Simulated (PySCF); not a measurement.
**CH7GaSi: core binding energies at several levels of theory**

Aim: compute the core binding energies of CH7GaSi (`[SiH3][CH2][GaH2]`) at several levels, and see how far they spread and what each costs.

Programs: PySCF 2.14.0, with density-fitted response routines of our own. Each step states its level of theory. These are calculated values for one molecule in the gas phase, unless marked as measured. Atoms count from 0, in the outputs and in this text.

## Step 1: Starting geometry

10 atoms, charge 0, multiplicity 1; geometry from: GFN2-xTB. The atoms were then displaced at random by about 0.01 Å, so the start is not that level's minimum.

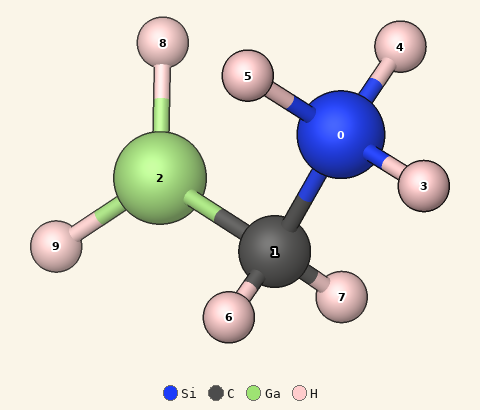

The starting geometry (silicon blue, carbon dark grey, gallium green, hydrogen pink), atoms numbered; sticks join atoms by distance.

## Step 2: Optimising the geometry at PBE0-D3(BJ)/def2-SVP

What the job is given:

```
{"job": {"xc": "PBE0", "basis": "def2-SVP", "d3": "d3bj", "grid": 1, "shake": 0.01, "kind": "geom"}, "charge": 0, "multiplicity": 1}
Si    -1.388360     0.387810    -0.125750
C      0.058680    -0.777310    -0.358110
Ga     1.708030     0.062400     0.421480
H     -2.590670    -0.197470    -0.687890
H     -1.607290     0.680010     1.290630
H     -1.131580     1.673920    -0.848290
H      0.240320    -0.992780    -1.416100
H     -0.133400    -1.723910     0.126780
H      1.689820     1.209690     1.545420
H      3.204880    -0.343290     0.030770
```

Launch:

```
$ OMP_NUM_THREADS=1 python probes_run.py task.json out
```

The driver reads the jobs from task.json and runs them one after another.

Output:

```text
step   0  E = -2255.84075166  max force = 0.022409
step   1  E = -2255.84488759  max force = 0.002567
step   2  E = -2255.84500557  max force = 0.001107
step   3  E = -2255.84503325  max force = 0.000850
step   4  E = -2255.84506386  max force = 0.000708
step   5  E = -2255.84509998  max force = 0.000776
step   6  E = -2255.84516211  max force = 0.001819
step   7  E = -2255.84527178  max force = 0.003986
step   8  E = -2255.84535889  max force = 0.006225
step   9  E = -2255.84561871  max force = 0.003990
step  10  E = -2255.84599068  max force = 0.001621
step  11  E = -2255.84609018  max force = 0.001234
step  12  E = -2255.84620357  max force = 0.000900
step  13  E = -2255.84624349  max force = 0.000743
step  14  E = -2255.84628328  max force = 0.000515
step  15  E = -2255.84631621  max force = 0.000614
step  16  E = -2255.84635074  max force = 0.000525
step  17  E = -2255.84638108  max force = 0.000439
step  18  E = -2255.84639894  max force = 0.000551
step  19  E = -2255.84640482  max force = 0.000346
optimisation converged
```

Run time: 59 s. Hardware: 1 thread of Arm Neoverse V2, shared host; peak memory 0.41 GiB.

Relaxation path:

| step | energy from step 0 (eV) | largest force component (eV/Å) |
| --- | --- | --- |
| 0 | 0.0000 | 1.1523 |
| 1 | -0.1125 | 0.1320 |
| 2 | -0.1158 | 0.0569 |
| 3 | -0.1165 | 0.0437 |
| 4 | -0.1173 | 0.0364 |
| 5 | -0.1183 | 0.0399 |
| 6 | -0.1200 | 0.0935 |
| 7 | -0.1230 | 0.2050 |
| 8 | -0.1254 | 0.3201 |
| 9 | -0.1324 | 0.2052 |
| 10 | -0.1426 | 0.0834 |
| 11 | -0.1453 | 0.0635 |
| 12 | -0.1484 | 0.0463 |
| 13 | -0.1494 | 0.0382 |
| 14 | -0.1505 | 0.0265 |
| 15 | -0.1514 | 0.0316 |
| 16 | -0.1524 | 0.0270 |
| 17 | -0.1532 | 0.0226 |
| 18 | -0.1537 | 0.0283 |
| 19 | -0.1538 | 0.0178 |

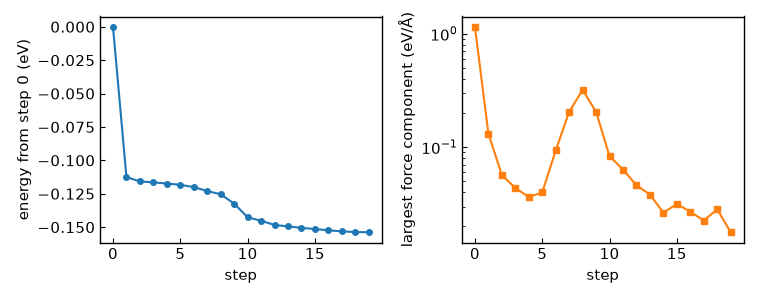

Energy and force, step by step.

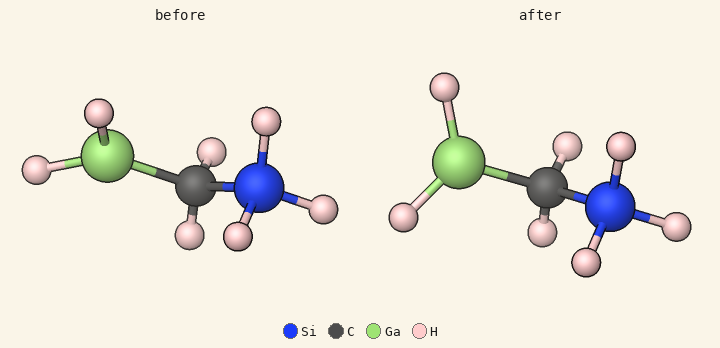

Before and after, at one scale.

Close pairs (by a distance rule), those that changed most:

| bond | before (Å) | after (Å) | change (Å) |
| --- | --- | --- | --- |
| Si0–H3 | 1.451 | 1.497 | +0.046 |
| C1–Ga2 | 2.008 | 1.968 | -0.040 |
| Si0–H4 | 1.463 | 1.497 | +0.035 |
| Ga2–H8 | 1.606 | 1.573 | -0.033 |
| Ga2–H9 | 1.599 | 1.573 | -0.027 |
| C1–H7 | 1.081 | 1.103 | +0.022 |
| C1–H6 | 1.095 | 1.103 | +0.008 |
| Si0–C1 | 1.872 | 1.878 | +0.006 |

The final coordinates are the input of the step that follows.

| at the end point | value |
| --- | --- |
| rotational constants (GHz, main isotopes) | 18.128, 2.032, 1.944 |
| dipole moment (D) | 0.94 |

## Step 3: X-ray photoelectron lines: SCAN, X2C

What the job is given:

```
{"job": {"kind": "xps"}, "charge": 0, "multiplicity": 1}
Si    -1.351609     0.421560    -0.285335
C      0.089694    -0.777507    -0.173990
Ga     1.742627     0.045827     0.506570
H     -2.583170    -0.233484    -0.828495
H     -1.679337     0.975197     1.066573
H     -1.013654     1.575201    -1.178498
H      0.271005    -1.190233    -1.180305
H     -0.211011    -1.600397     0.496163
H      1.987736     0.130808     2.057901
H      2.797998     0.631123    -0.501886
```

Level: delta-SCF UKS SCAN, pcX-2 on the ionised atom, pcseg-1 elsewhere, spin-free X2C.

Output:

```text
ground state, core basis on atom 0 (Si), 136 functions
  cycle   1  E = -2272.06392528  |g| = 4.54e-01
  cycle   2  E = -2271.98821845  |g| = 6.54e-01
  cycle   3  E = -2272.11631507  |g| = 7.84e-02
  cycle   4  E = -2272.11851856  |g| = 1.61e-02
  cycle   5  E = -2272.11859057  |g| = 3.81e-03
  cycle   6  E = -2272.11859490  |g| = 9.04e-04
  cycle   7  E = -2272.11859625  |g| = 2.73e-04
  E(ground) = -2272.36568089 Eh
hole in Si 1s of atom 0
  cycle   1  E = -2203.19608864  |g| = 4.35e+00
  cycle   2  E = -2203.37547043  |g| = 2.09e+00
  cycle   3  E = -2203.98796191  |g| = 6.54e-01
  cycle   4  E = -2204.22145478  |g| = 2.33e-01
  cycle   5  E = -2204.25142545  |g| = 8.15e-02
  cycle   6  E = -2204.25466962  |g| = 3.45e-02
  cycle   7  E = -2204.25534025  |g| = 5.81e-03
  cycle   8  E = -2204.25535455  |g| = 1.79e-03
  cycle   9  E = -2204.25535764  |g| = 3.05e-04
  E(ion) = -2204.51041207 Eh   <S^2> = 0.7524   hole on atom = 1.000   binding energy = 1846.436 eV
hole in Si 2p of atom 0
  cycle   1  E = -2267.85502328  |g| = 1.23e+00
  cycle   2  E = -2267.77472338  |g| = 1.04e+00
  cycle   3  E = -2268.15194358  |g| = 2.07e-01
  cycle   4  E = -2268.17597857  |g| = 8.53e-02
  cycle   5  E = -2268.17936777  |g| = 4.16e-02
  cycle   6  E = -2268.18041596  |g| = 5.55e-03
  cycle   7  E = -2268.18043074  |g| = 1.68e-03
  cycle   8  E = -2268.18043389  |g| = 2.54e-04
  E(ion) = -2268.43926138 Eh   <S^2> = 0.7520   hole on atom = 1.003   binding energy = 106.843 eV
  2p3/2 = 106.640 eV   2p1/2 = 107.264 eV
ground state, core basis on atom 1 (C), 125 functions
  cycle   1  E = -2272.02601054  |g| = 5.95e-02
  cycle   2  E = -2272.02602248  |g| = 2.03e-02
  cycle   3  E = -2272.02607719  |g| = 1.67e-02
  cycle   4  E = -2272.02615511  |g| = 4.32e-03
  cycle   5  E = -2272.02616298  |g| = 4.14e-04
  E(ground) = -2272.31467087 Eh
hole in C 1s of atom 1
  cycle   1  E = -2260.78648997  |g| = 1.51e+00
  cycle   2  E = -2260.00407505  |g| = 1.87e+00
  cycle   3  E = -2261.32885226  |g| = 3.32e-01
  cycle   4  E = -2261.37501698  |g| = 7.90e-02
  cycle   5  E = -2261.37769580  |g| = 1.39e-02
  cycle   6  E = -2261.37779631  |g| = 6.23e-03
  cycle   7  E = -2261.37782027  |g| = 1.18e-03
  cycle   8  E = -2261.37782377  |g| = 5.44e-04
  cycle   9  E = -2261.37782425  |g| = 1.10e-04
  E(ion) = -2261.66505680 Eh   <S^2> = 0.7692   hole on atom = 1.000   binding energy = 289.791 eV
```

Wall time 9.7 s (1 thread of Arm Neoverse V2, shared host); peak memory 0.42 GiB.

Binding energies by hole, beside the orbital energy of the ground state; the difference holds orbital relaxation and, for a density functional, its self-interaction error:

| hole | stands for | environment | ΔSCF (eV; 2p as the shell's mean) | −ε (eV) | ⟨S²⟩ |
| --- | --- | --- | --- | --- | --- |
| Si1s on Si0 | Si0 | silicon bonded to C, 3 H | 1846.44 | 1793.3 | 0.752 |
| Si2p on Si0 | Si0 | silicon bonded to C, 3 H | 106.85 | 96.1 | 0.752 |
| C1s on C1 | C1 | sp3 CH2 bonded to Ga and Si | 289.79 | 273.5 | 0.769 |

With the spin-orbit splitting: Si0 2p3/2 106.64, 2p1/2 107.26 eV. The table gives each 2p level as the mean over the whole 2p shell (two parts 2p3/2, one part 2p1/2), which differs a little from the single hole in the log.

## Step 4: Core holes by ΔSCF: B3LYP, X2C

Settings changed since step 3:

```diff
@@ -1,2 +1,2 @@
-{"job": {"kind": "xps"}, "charge": 0, "multiplicity": 1}
+{"job": {"kind": "xps", "xc": "B3LYP"}, "charge": 0, "multiplicity": 1}
 Si    -1.351609     0.421560    -0.285335
```

With the program's defaults for keys left out, this is: delta-SCF UKS B3LYP, pcX-2 on the ionised atom, pcseg-1 elsewhere, spin-free X2C.

Output:

```text
ground state, core basis on atom 0 (Si), 136 functions
  cycle   1  E = -2272.23639089  |g| = 3.83e-01
  cycle   2  E = -2272.20231720  |g| = 5.04e-01
  cycle   3  E = -2272.27418857  |g| = 5.55e-02
  cycle   4  E = -2272.27517246  |g| = 9.71e-03
  cycle   5  E = -2272.27519472  |g| = 2.04e-03
  cycle   6  E = -2272.27519556  |g| = 3.18e-04
  E(ground) = -2272.27854766 Eh
hole in Si 1s of atom 0
  cycle   1  E = -2203.39019818  |g| = 4.39e+00
  cycle   2  E = -2203.76288032  |g| = 1.98e+00
  cycle   3  E = -2204.31609059  |g| = 5.34e-01
  cycle   4  E = -2204.44663282  |g| = 1.91e-01
  cycle   5  E = -2204.46674101  |g| = 6.07e-02
  cycle   6  E = -2204.46878841  |g| = 1.08e-02
  cycle   7  E = -2204.46885218  |g| = 1.75e-03
  cycle   8  E = -2204.46885399  |g| = 2.34e-04
  E(ion) = -2204.47223403 Eh   <S^2> = 0.7518   hole on atom = 1.000   binding energy = 1845.104 eV
hole in Si 2p of atom 0
  cycle   1  E = -2268.01923888  |g| = 1.22e+00
  cycle   2  E = -2268.04369404  |g| = 9.63e-01
  cycle   3  E = -2268.33565332  |g| = 1.42e-01
  cycle   4  E = -2268.34630823  |g| = 6.46e-02
  cycle   5  E = -2268.34830123  |g| = 2.70e-02
  cycle   6  E = -2268.34872172  |g| = 2.07e-03
  cycle   7  E = -2268.34872418  |g| = 4.90e-04
  E(ion) = -2268.35209793 Eh   <S^2> = 0.7522   hole on atom = 1.002   binding energy = 106.844 eV
  2p3/2 = 106.644 eV   2p1/2 = 107.263 eV
ground state, core basis on atom 1 (C), 125 functions
  cycle   1  E = -2272.20942695  |g| = 4.43e-02
  cycle   2  E = -2272.20938145  |g| = 2.39e-02
  cycle   3  E = -2272.20945761  |g| = 1.82e-02
  cycle   4  E = -2272.20954517  |g| = 2.50e-03
  cycle   5  E = -2272.20954790  |g| = 1.48e-04
  E(ground) = -2272.21261767 Eh
hole in C 1s of atom 1
  cycle   1  E = -2260.97654853  |g| = 1.52e+00
  cycle   2  E = -2260.33021464  |g| = 1.82e+00
  cycle   3  E = -2261.52892825  |g| = 2.65e-01
  cycle   4  E = -2261.55842906  |g| = 4.82e-02
  cycle   5  E = -2261.55954297  |g| = 5.76e-03
  cycle   6  E = -2261.55956608  |g| = 1.98e-03
  cycle   7  E = -2261.55956805  |g| = 6.92e-04
  cycle   8  E = -2261.55957108  |g| = 2.01e-04
  E(ion) = -2261.56268522 Eh   <S^2> = 0.7608   hole on atom = 1.000   binding energy = 289.799 eV
```

Wall time 11 s (1 thread of Arm Neoverse V2, shared host); peak memory 0.5 GiB.

The holes in one table. −ε is the ground-state orbital energy:

| hole | stands for | environment | ΔSCF (eV; 2p as the shell's mean) | −ε (eV) | ⟨S²⟩ |
| --- | --- | --- | --- | --- | --- |
| Si1s on Si0 | Si0 | silicon bonded to C, 3 H | 1845.10 | 1802.8 | 0.752 |
| Si2p on Si0 | Si0 | silicon bonded to C, 3 H | 106.85 | 98.7 | 0.752 |
| C1s on C1 | C1 | sp3 CH2 bonded to Ga and Si | 289.80 | 276.8 | 0.761 |

With the spin-orbit splitting: Si0 2p3/2 106.64, 2p1/2 107.26 eV. The table gives each 2p level as the mean over the whole 2p shell (two parts 2p3/2, one part 2p1/2), which differs a little from the single hole in the log.

## Step 5: Core-electron binding energies: PBE0, X2C

Settings changed since step 4:

```diff
@@ -1,2 +1,2 @@
-{"job": {"kind": "xps", "xc": "B3LYP"}, "charge": 0, "multiplicity": 1}
+{"job": {"kind": "xps", "xc": "PBE0"}, "charge": 0, "multiplicity": 1}
 Si    -1.351609     0.421560    -0.285335
```

Method: delta-SCF UKS PBE0, pcX-2 on the ionised atom, pcseg-1 elsewhere, spin-free X2C.

Output:

```text
ground state, core basis on atom 0 (Si), 136 functions
  cycle   1  E = -2271.72490454  |g| = 3.31e-01
  cycle   2  E = -2271.70948233  |g| = 3.96e-01
  cycle   3  E = -2271.75320756  |g| = 4.32e-02
  cycle   4  E = -2271.75378158  |g| = 8.49e-03
  cycle   5  E = -2271.75380078  |g| = 1.50e-03
  cycle   6  E = -2271.75380136  |g| = 2.68e-04
  E(ground) = -2271.75703579 Eh
hole in Si 1s of atom 0
  cycle   1  E = -2202.90102155  |g| = 4.38e+00
  cycle   2  E = -2203.38814345  |g| = 1.85e+00
  cycle   3  E = -2203.86815227  |g| = 4.61e-01
  cycle   4  E = -2203.96412880  |g| = 1.59e-01
  cycle   5  E = -2203.97822261  |g| = 4.60e-02
  cycle   6  E = -2203.97939919  |g| = 7.84e-03
  cycle   7  E = -2203.97943117  |g| = 1.24e-03
  cycle   8  E = -2203.97943143  |g| = 2.35e-04
  E(ion) = -2203.98269075 Eh   <S^2> = 0.7519   hole on atom = 1.000   binding energy = 1844.234 eV
hole in Si 2p of atom 0
  cycle   1  E = -2267.51182114  |g| = 1.22e+00
  cycle   2  E = -2267.58660651  |g| = 8.85e-01
  cycle   3  E = -2267.83022421  |g| = 1.26e-01
  cycle   4  E = -2267.83863137  |g| = 5.44e-02
  cycle   5  E = -2267.84008021  |g| = 2.16e-02
  cycle   6  E = -2267.84034692  |g| = 1.76e-03
  cycle   7  E = -2267.84034991  |g| = 5.23e-04
  cycle   8  E = -2267.84035118  |g| = 1.70e-04
  E(ion) = -2267.84360054 Eh   <S^2> = 0.7528   hole on atom = 1.002   binding energy = 106.490 eV
  2p3/2 = 106.291 eV   2p1/2 = 106.907 eV
ground state, core basis on atom 1 (C), 125 functions
  cycle   1  E = -2271.68933220  |g| = 5.86e-02
  cycle   2  E = -2271.68931348  |g| = 1.80e-02
  cycle   3  E = -2271.68930635  |g| = 1.93e-02
  cycle   4  E = -2271.68940577  |g| = 1.46e-03
  cycle   5  E = -2271.68940663  |g| = 8.09e-05
  E(ground) = -2271.69240902 Eh
hole in C 1s of atom 1
  cycle   1  E = -2260.47375210  |g| = 1.52e+00
  cycle   2  E = -2259.97986825  |g| = 1.69e+00
  cycle   3  E = -2261.02836564  |g| = 2.54e-01
  cycle   4  E = -2261.05588702  |g| = 4.23e-02
  cycle   5  E = -2261.05675384  |g| = 5.20e-03
  cycle   6  E = -2261.05677554  |g| = 2.04e-03
  cycle   7  E = -2261.05677948  |g| = 7.66e-04
  cycle   8  E = -2261.05678046  |g| = 1.97e-04
  E(ion) = -2261.05980790 Eh   <S^2> = 0.7643   hole on atom = 1.000   binding energy = 289.328 eV
```

Run time: 11 s. Hardware: 1 thread of Arm Neoverse V2, shared host; peak memory 0.5 GiB.

Binding energies by hole, beside the orbital energy of the ground state; the difference holds orbital relaxation and, for a density functional, its self-interaction error:

| hole | stands for | environment | ΔSCF (eV; 2p as the shell's mean) | −ε (eV) | ⟨S²⟩ |
| --- | --- | --- | --- | --- | --- |
| Si1s on Si0 | Si0 | silicon bonded to C, 3 H | 1844.23 | 1806.5 | 0.752 |
| Si2p on Si0 | Si0 | silicon bonded to C, 3 H | 106.50 | 99.4 | 0.753 |
| C1s on C1 | C1 | sp3 CH2 bonded to Ga and Si | 289.33 | 278.2 | 0.764 |

With the spin-orbit splitting: Si0 2p3/2 106.29, 2p1/2 106.91 eV. The table gives each 2p level as the mean over the whole 2p shell (two parts 2p3/2, one part 2p1/2), which differs a little from the single hole in the log.

## Step 6: Core holes by ΔSCF: PBE, X2C

Settings changed since step 5:

```diff
@@ -1,2 +1,2 @@
-{"job": {"kind": "xps", "xc": "PBE0"}, "charge": 0, "multiplicity": 1}
+{"job": {"kind": "xps", "xc": "PBE"}, "charge": 0, "multiplicity": 1}
 Si    -1.351609     0.421560    -0.285335
```

Method: delta-SCF UKS PBE, pcX-2 on the ionised atom, pcseg-1 elsewhere, spin-free X2C.

Output:

```text
ground state, core basis on atom 0 (Si), 136 functions
  cycle   1  E = -2271.62157281  |g| = 4.82e-01
  cycle   2  E = -2271.48730625  |g| = 8.04e-01
  cycle   3  E = -2271.68054133  |g| = 1.10e-01
  cycle   4  E = -2271.68461905  |g| = 1.68e-02
  cycle   5  E = -2271.68470337  |g| = 5.80e-03
  cycle   6  E = -2271.68471058  |g| = 1.00e-03
  cycle   7  E = -2271.68471209  |g| = 2.47e-04
  E(ground) = -2271.68903477 Eh
hole in Si 1s of atom 0
  cycle   1  E = -2202.86343765  |g| = 4.42e+00
  cycle   2  E = -2202.39895919  |g| = 2.47e+00
  cycle   3  E = -2203.30008281  |g| = 9.43e-01
  cycle   4  E = -2203.87761198  |g| = 3.39e-01
  cycle   5  E = -2203.94714966  |g| = 7.71e-02
  cycle   6  E = -2203.94949668  |g| = 5.55e-02
  cycle   7  E = -2203.95124171  |g| = 1.32e-02
  cycle   8  E = -2203.95134340  |g| = 1.96e-03
  cycle   9  E = -2203.95134635  |g| = 5.30e-04
  cycle  10  E = -2203.95134622  |g| = 9.67e-05
  E(ion) = -2203.95570024 Eh   <S^2> = 0.7515   hole on atom = 1.000   binding energy = 1843.118 eV
hole in Si 2p of atom 0
  cycle   1  E = -2267.45025782  |g| = 1.23e+00
  cycle   2  E = -2267.20516367  |g| = 1.23e+00
  cycle   3  E = -2267.73706510  |g| = 2.54e-01
  cycle   4  E = -2267.77345295  |g| = 1.22e-01
  cycle   5  E = -2267.77974630  |g| = 6.35e-02
  cycle   6  E = -2267.78216722  |g| = 5.67e-03
  cycle   7  E = -2267.78218784  |g| = 8.98e-04
  cycle   8  E = -2267.78218652  |g| = 2.80e-04
  E(ion) = -2267.78652820 Eh   <S^2> = 0.7517   hole on atom = 1.002   binding energy = 106.193 eV
  2p3/2 = 105.989 eV   2p1/2 = 106.613 eV
ground state, core basis on atom 1 (C), 125 functions
  cycle   1  E = -2271.61903460  |g| = 7.39e-02
  cycle   2  E = -2271.61881451  |g| = 3.52e-02
  cycle   3  E = -2271.61866341  |g| = 4.28e-02
  cycle   4  E = -2271.61918606  |g| = 5.56e-03
  cycle   5  E = -2271.61919656  |g| = 4.17e-04
  E(ground) = -2271.62321225 Eh
hole in C 1s of atom 1
  cycle   1  E = -2260.41352352  |g| = 1.53e+00
  cycle   2  E = -2259.27504258  |g| = 2.11e+00
  cycle   3  E = -2260.94220632  |g| = 3.45e-01
  cycle   4  E = -2260.99254550  |g| = 1.01e-01
  cycle   5  E = -2260.99799119  |g| = 1.53e-02
  cycle   6  E = -2260.99815022  |g| = 3.95e-03
  cycle   7  E = -2260.99815950  |g| = 5.55e-04
  cycle   8  E = -2260.99815893  |g| = 1.80e-04
  E(ion) = -2261.00222380 Eh   <S^2> = 0.7617   hole on atom = 1.000   binding energy = 289.012 eV
```

Run time: 5.9 s. Hardware: 1 thread of Arm Neoverse V2, shared host; peak memory 0.5 GiB.

The holes in one table. −ε is the ground-state orbital energy:

| hole | stands for | environment | ΔSCF (eV; 2p as the shell's mean) | −ε (eV) | ⟨S²⟩ |
| --- | --- | --- | --- | --- | --- |
| Si1s on Si0 | Si0 | silicon bonded to C, 3 H | 1843.12 | 1783.4 | 0.751 |
| Si2p on Si0 | Si0 | silicon bonded to C, 3 H | 106.20 | 94.0 | 0.752 |
| C1s on C1 | C1 | sp3 CH2 bonded to Ga and Si | 289.01 | 269.0 | 0.762 |

With the spin-orbit splitting: Si0 2p3/2 105.99, 2p1/2 106.61 eV. The table gives each 2p level as the mean over the whole 2p shell (two parts 2p3/2, one part 2p1/2), which differs a little from the single hole in the log.

## Step 7: Core holes by ΔSCF: HF, X2C

Settings changed since step 6:

```diff
@@ -1,2 +1,2 @@
-{"job": {"kind": "xps", "xc": "PBE"}, "charge": 0, "multiplicity": 1}
+{"job": {"kind": "xps", "xc": "HF"}, "charge": 0, "multiplicity": 1}
 Si    -1.351609     0.421560    -0.285335
```

Level: delta-SCF UKS HF, pcX-2 on the ionised atom, pcseg-1 elsewhere, spin-free X2C.

Output:

```text
ground state, core basis on atom 0 (Si), 136 functions
  cycle   1  E = -2269.57041213  |g| = 2.65e-01
  cycle   2  E = -2269.60405018  |g| = 7.03e-02
  cycle   3  E = -2269.60690253  |g| = 1.79e-02
  cycle   4  E = -2269.60701125  |g| = 3.21e-03
  cycle   5  E = -2269.60701964  |g| = 9.16e-04
  cycle   6  E = -2269.60702048  |g| = 2.44e-04
  E(ground) = -2269.60702048 Eh
hole in Si 1s of atom 0
  cycle   1  E = -2200.66864908  |g| = 4.32e+00
  cycle   2  E = -2201.61773050  |g| = 1.01e+00
  cycle   3  E = -2201.71754571  |g| = 8.32e-02
  cycle   4  E = -2201.71961441  |g| = 1.71e-02
  cycle   5  E = -2201.71979518  |g| = 5.68e-03
  cycle   6  E = -2201.71983723  |g| = 2.84e-03
  cycle   7  E = -2201.71985217  |g| = 1.55e-03
  cycle   8  E = -2201.71985942  |g| = 6.51e-04
  cycle   9  E = -2201.71986084  |g| = 1.86e-04
  E(ion) = -2201.71986084 Eh   <S^2> = 0.7550   hole on atom = 1.000   binding energy = 1847.304 eV
hole in Si 2p of atom 0
  cycle   1  E = -2265.38091820  |g| = 1.20e+00
  cycle   2  E = -2265.67057384  |g| = 3.97e-01
  cycle   3  E = -2265.70034093  |g| = 2.94e-02
  cycle   4  E = -2265.70090818  |g| = 1.12e-02
  cycle   5  E = -2265.70104784  |g| = 5.75e-03
  cycle   6  E = -2265.70111161  |g| = 3.04e-03
  cycle   7  E = -2265.70113254  |g| = 1.42e-03
  cycle   8  E = -2265.70113840  |g| = 4.88e-04
  E(ion) = -2265.70113840 Eh   <S^2> = 0.7604   hole on atom = 1.002   binding energy = 106.284 eV
  2p3/2 = 106.092 eV   2p1/2 = 106.686 eV
ground state, core basis on atom 1 (C), 125 functions
  cycle   1  E = -2269.54222483  |g| = 2.86e-02
  cycle   2  E = -2269.54235198  |g| = 4.69e-03
  cycle   3  E = -2269.54235992  |g| = 1.96e-03
  cycle   4  E = -2269.54236120  |g| = 4.88e-04
  E(ground) = -2269.54236120 Eh
hole in C 1s of atom 1
  cycle   1  E = -2258.32625710  |g| = 1.50e+00
  cycle   2  E = -2258.66057426  |g| = 8.41e-01
  cycle   3  E = -2258.90110818  |g| = 1.06e-01
  cycle   4  E = -2258.90595904  |g| = 2.00e-02
  cycle   5  E = -2258.90657916  |g| = 1.17e-02
  cycle   6  E = -2258.90692698  |g| = 3.78e-03
  cycle   7  E = -2258.90696325  |g| = 8.68e-04
  cycle   8  E = -2258.90696468  |g| = 2.95e-04
  E(ion) = -2258.90696468 Eh   <S^2> = 0.7873   hole on atom = 1.000   binding energy = 289.404 eV
```

Run time: 6.3 s. Hardware: 1 thread of Arm Neoverse V2, shared host; peak memory 0.5 GiB.

Binding energies by hole, beside the orbital energy of the ground state; the difference holds orbital relaxation and, for a density functional, its self-interaction error:

| hole | stands for | environment | ΔSCF (eV; 2p as the shell's mean) | −ε (eV) | ⟨S²⟩ |
| --- | --- | --- | --- | --- | --- |
| Si1s on Si0 | Si0 | silicon bonded to C, 3 H | 1847.30 | 1875.9 | 0.755 |
| Si2p on Si0 | Si0 | silicon bonded to C, 3 H | 106.29 | 115.0 | 0.760 |
| C1s on C1 | C1 | sp3 CH2 bonded to Ga and Si | 289.40 | 305.2 | 0.787 |

With the spin-orbit splitting: Si0 2p3/2 106.09, 2p1/2 106.69 eV. The table gives each 2p level as the mean over the whole 2p shell (two parts 2p3/2, one part 2p1/2), which differs a little from the single hole in the log.

(Part 1 of 2 ends here.)
